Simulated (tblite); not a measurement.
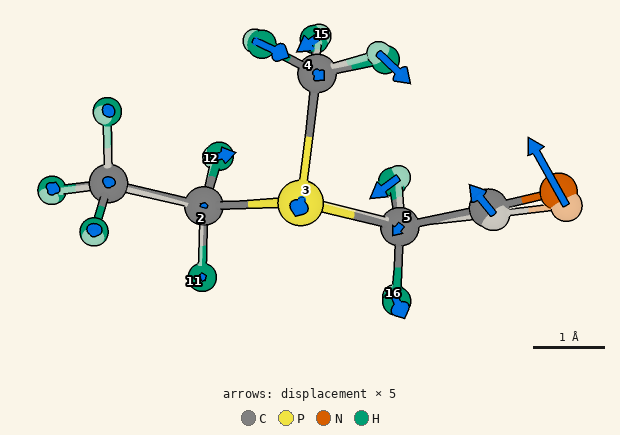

A relaxation of C$_{5}$H$_{10}$NP. The starting structure is drawn faded, the final one solid; blue arrows show the displacements, 5 times their true length. The two geometries are superimposed by the best rigid fit.

The picture is a ball-and-stick view, seen at a tilt.

Method: tblite 0.8.0, GFN2-xTB geometry optimisation, gas phase. 

### Atoms of which element are displaced furthest, and by how much?

Nitrogen: up to 0.23 Å, against 0.16 Å for hydrogen.

### What did the optimiser do to the structure, and how much energy did it gain?

After 66 geometry steps the energy has fallen by 2.78 kcal/mol. The N atom moves most after the best rigid fit: 0.23 Å. By element the largest moves are N 0.23 Å, H 0.16 Å, C 0.12 Å, P 0.09 Å. Among the contacts that change: C–C 1.471 → 1.431 Å, C–P 1.854 → 1.886 Å, C–P 1.837 → 1.866 Å, C–P 1.824 → 1.850 Å. Bond angles that change, for instance: C–P–C 99.2° → 95.9°, P–C–H 111.5° → 108.6°, C–P–C 99.7° → 97.3°.

Run time: the GFN2-xTB geometry optimisation behind this (17 atoms in its input) took 0.41 s of wall time on one thread of Arm Neoverse V1, with a peak memory of 0.18 GiB. The host was shared with other jobs, which can slow a run.
